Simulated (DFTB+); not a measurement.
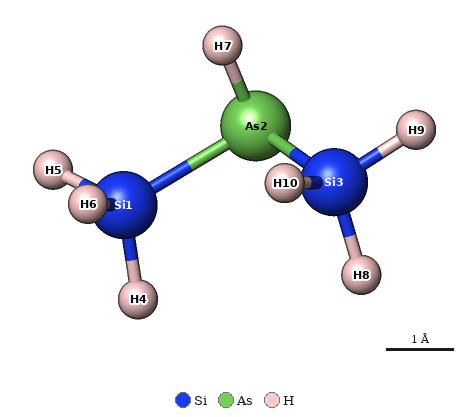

The structure (ball-and-stick view, seen at a tilt; atoms are numbered from 1 in the order of the input). Bond lengths as drawn: As–H 1.51 Å, As–Si 2.32 Å and H–Si 1.47 Å.

# Run report: Si2AsH7, single-point calculation

- system: Si2AsH7, SMILES [SiH3][AsH][SiH3]
- method: GFN2-xTB, R-SCC, dispersion built in (DFTB+ 25.1)

The geometry comes from this level: GFN2-xTB.

The input (dftb_in.hsd)
```
# GFN2-XTB single point
Geometry = GenFormat {
  <<< "start.gen"
}
Hamiltonian = xTB {
  Method = "GFN2-xTB"
  Filling = Gaussian {
    Temperature [Kelvin] = 300
  }
}
Options = {
  WriteResultsTag = Yes
}
ParserOptions = {
  ParserVersion = 14
}
```

File start.gen
```
10 C
Si As H
   1  1     -1.073650      0.899980     -1.064340
   2  2      0.713710     -0.579430     -1.076800
   3  1      0.775070     -1.028240      1.197990
   4  3     -2.319230      0.154510     -0.838290
   5  3     -1.188550      1.569680     -2.367000
   6  3     -1.006790      1.955380     -0.043760
   7  3      1.737590      0.522540     -0.973940
   8  3     -0.357380     -1.894600      1.551970
   9  3      2.007500     -1.750430      1.540740
  10  3      0.711730      0.150620      2.073430
```

Run on 1 thread of AMD EPYC (Zen 3), 32 GiB of memory available, shared host.

Launched with:
```bash
dftb+ > run.log
```

Output
```
|  DFTB+ development version (commit: a23bfb2)

Reading input file 'dftb_in.hsd'
Parser version: 14

--------------------------------------------------------------------------------

Processed input in HSD format written to 'dftb_pin.hsd'

Starting initialization...
--------------------------------------------------------------------------------
OpenMP threads:              1
Chosen random seed:          288594054
Current stacksize:           unlimited
Mode:                        Static calculation
Self consistent charges:     Yes
SCC-tolerance:                 0.100000E-04
Max. scc iterations:                    100
Shell resolved Hubbard:      Yes
Spin polarisation:           No
Nr. of up electrons:            10.000000
Nr. of down electrons:          10.000000
Periodic boundaries:         No
Electronic solver:           Relatively robust
Mixer:                       Broyden mixer
Mixing parameter:                  0.200000
Nr. of chrg. vec. in memory:            100
Max. SCC-cycles:                        100
tblite library version:      0.3.0
-> parametrization:          GFN2-xTB
-> repulsion:                Yes
-> dispersion:               Yes
-> halogen bonding:          No
-> electrostatics:           Yes
   -> isotropic:             Yes
   -> anisotropic:           Yes
   -> third-order:           Yes
Electronic temperature:              0.950045E-03 H      0.258520E-01 eV
Initial charges:             Set automatically (system chrg:   0.000E+00)
Included shells:            Si:  s, p, d
                            As:  s, p, d
                             H:  s
Extra options:
                             Mulliken analysis

--------------------------------------------------------------------------------

***  Geometry step: 0

 iSCC Total electronic   Diff electronic      SCC error
    1   -0.92347568E+01    0.00000000E+00    0.17865073E+01
    2   -0.94429741E+01   -0.92347568E+01    0.61162798E+00
    3   -0.94643669E+01   -0.20821730E+00    0.38908281E+00
    4   -0.94622802E+01   -0.21392854E-01    0.14104484E+00
    5   -0.94613176E+01    0.20866957E-02    0.77003134E-01
    6   -0.94592000E+01    0.96259955E-03    0.56854828E-01
    7   -0.94600284E+01    0.21175862E-02    0.31755469E-01
    8   -0.94602489E+01   -0.82837602E-03    0.15358030E-01
    9   -0.94602778E+01   -0.22047146E-03    0.74643365E-02
   10   -0.94602990E+01   -0.28889929E-04    0.11014710E-02
   11   -0.94602968E+01   -0.21229932E-04    0.46436686E-03
   12   -0.94603019E+01    0.21551011E-05    0.28366507E-03
   13   -0.94602997E+01   -0.50108401E-05    0.46374379E-04
   14   -0.94602996E+01    0.21655096E-05    0.39828925E-04
   15   -0.94602996E+01    0.84252534E-07    0.15727777E-04
   16   -0.94602997E+01   -0.20944384E-07    0.79692625E-05

Total Energy:                       -9.3998617025 H         -255.7833 eV
Extrapolated to 0K:                 -9.3998617025 H         -255.7833 eV
Total Mermin free energy:           -9.3998617025 H         -255.7833 eV
Force related energy:               -9.3998617025 H         -255.7833 eV

--------------------------------------------------------------------------------
--------------------------------------------------------------------------------
SCC                                    +       0.02 ( 85.8%)       0.03 ( 90.6%)
--------------------------------------------------------------------------------
Missing                                +       0.00 ( 14.2%)       0.00 (  9.4%)
Total                                  =       0.02 (100.0%)       0.03 (100.0%)
--------------------------------------------------------------------------------
```

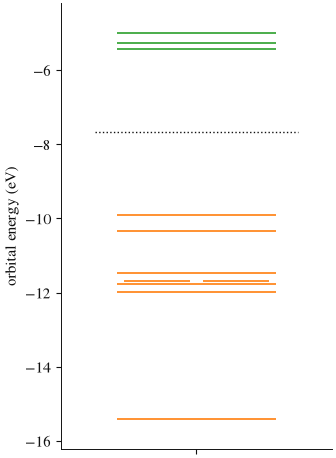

Orbital energies near the frontier; the dotted line parts filled from empty levels, and levels within 0.02 eV of each other stand side by side. Highest filled −9.90 eV, lowest empty −5.43 eV, 4.47 eV apart.

Results in brief

| quantity | value |
| --- | --- |
| outcome | converged |
| Mermin free energy | −9.399862 hartree |
| basis functions | 34 |
| HOMO | −9.90 eV |
| LUMO | −5.43 eV |
| dipole moment | 0.52 D |
| peak memory | 0.071 GiB |

Settings chosen away from the usual ones: electronic_temperature.

Run time: the DFTB+ run behind this (10 atoms in its input) needed 0.08 s of wall time on one thread of AMD EPYC 7R43 (Zen 3). The machine was shared with other jobs.
